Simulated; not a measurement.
**AlBCl5H: density, localisation and related maps**

```xyz
8

Al   -0.9951    0.6191   -0.5319
H     0.6762    0.0082   -0.5822
Cl   -2.0104   -0.4691   -1.9691
Cl   -0.8156    2.6799   -0.5746
B     0.9069   -0.5797    0.5220
Cl   -0.9655   -0.2719    1.4550
Cl    2.1134    0.3231    1.4332
Cl    1.0900   -2.3096    0.2477
```

The product side of a reaction path; geometry: PBE0-D4/def2-TZVP.

Theory: RKS PBE0-D4/def2-TZVPP.

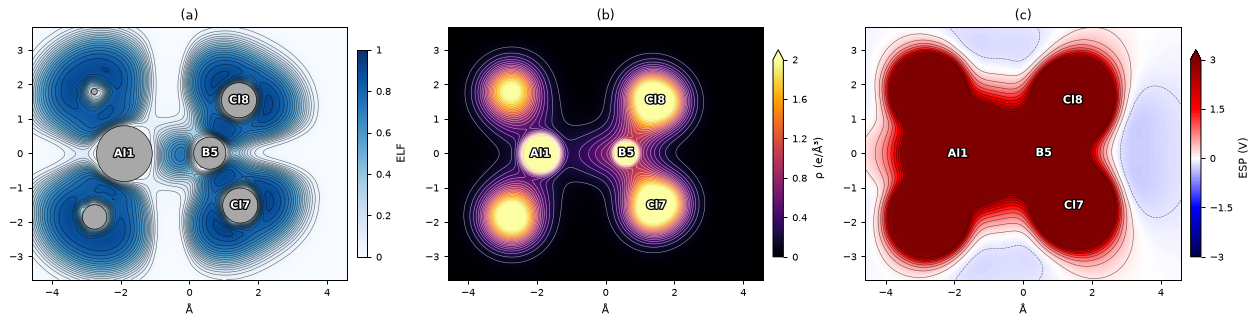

Figure 1. (a) ELF; (b) total electron density; (c) electrostatic potential on the plane of atoms Al1, B5 and Cl7. Grey discs cover the atomic cores in the ELF map.

Question: Read the bonding off the picture.

Answer:
- The plane passes through Al, B and Cl nuclei.
- B–Cl (1.76 Å): ρ at the midpoint is about 1.4 e/Å³; the ELF peaks at about 0.90 between the atoms, as expected for a polar covalent bond.
- Al–B (2.48 Å): the density is about 0.33 e/Å³ at the midpoint, with its minimum of 0.26 e/Å³ about 0.9 Å from Al; the ELF peaks at about 0.70 in the valence shell of B, 0.8 Å from its nucleus, and is about 0.55 at the midpoint.
- The ELF also peaks beside Cl4, Cl7, Cl8 and Cl3, away from the bonds: lone-pair regions.
- In this plane, outside the dense part of the molecule, the potential is most negative (−0.3 V) near Cl7 and Cl8.

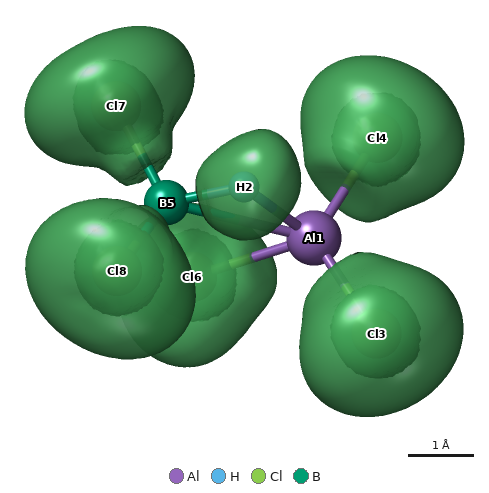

Figure 2. Isosurface of the electron localisation function at 0.75 (green), seen at a tilt. Only the valence region is drawn (cores and ρ < 0.01 e/Å³ removed).

Question: Identify the bonds, lone pairs and shells in this picture.

Answer: The surface consists of one region around a hydrogen nucleus and five regions on Cl in which the atom's valence shell and bonds are merged.


 Al–Cl (2.07 Å): the ELF peaks at about 0.85 in the valence shell of Cl, 0.9 Å from its nucleus, and is about 0.80 at the midpoint.

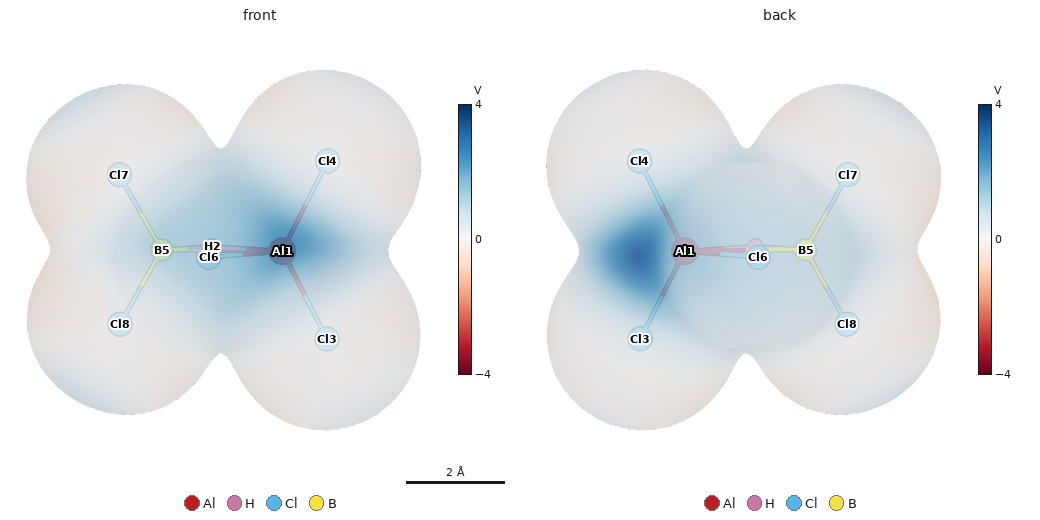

Figure 3. The molecular electrostatic potential painted on the density surface at 0.002 e/bohr³, seen from the front and from behind; red is negative and blue positive.

Question: Which sites attract a positive test charge, and which a negative one?

Answer: A positive charge is drawn to the negative regions and a negative charge to the positive ones. The most negative region (about −0.3 V) lies over Cl7 and Cl8, the most positive (about +2.9 V) over Al1. Cl7 shows a σ-hole: about +0.5 V at the tip opposite its bond, against about −0.1 V on its flanks. Cl8 shows a σ-hole: about +0.5 V at the tip opposite its bond, against about −0.1 V on its flanks.

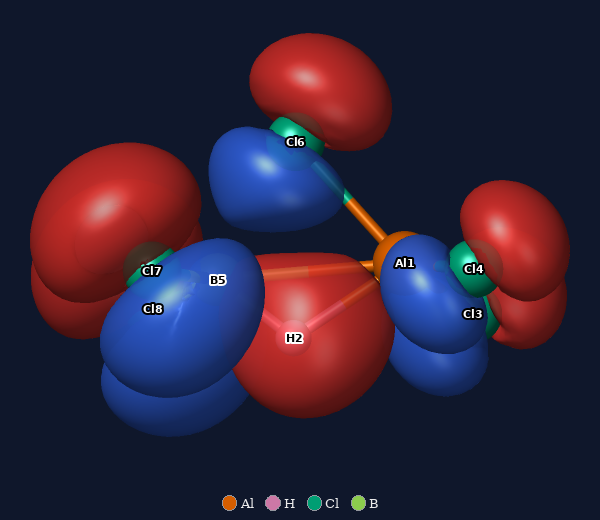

Figure 4. The HOMO−1 at ±0.06 Å⁻³ᐟ² (blue and red are the two phases), seen from one side.

Question: Where does this orbital lie, and at what energy?

Answer: It lies mainly on Cl7 (about 30 %), Cl8 (about 30 %), Cl6 (about 10 %), H2 (about 10 %) and B5 (about 5 %). Its energy is −9.39 eV.

Timing: the PBE0-D4/def2-TZVPP run behind this (8 atoms in its input) took 6.5 s of wall time on 4 threads of AMD EPYC 7R13. Command: `dft run in.yaml --threads 4 --pin off --events-out ev --progress --plain --max-ram 46080MiB --backend cpu`. The host was shared with other jobs. The program was a development build.
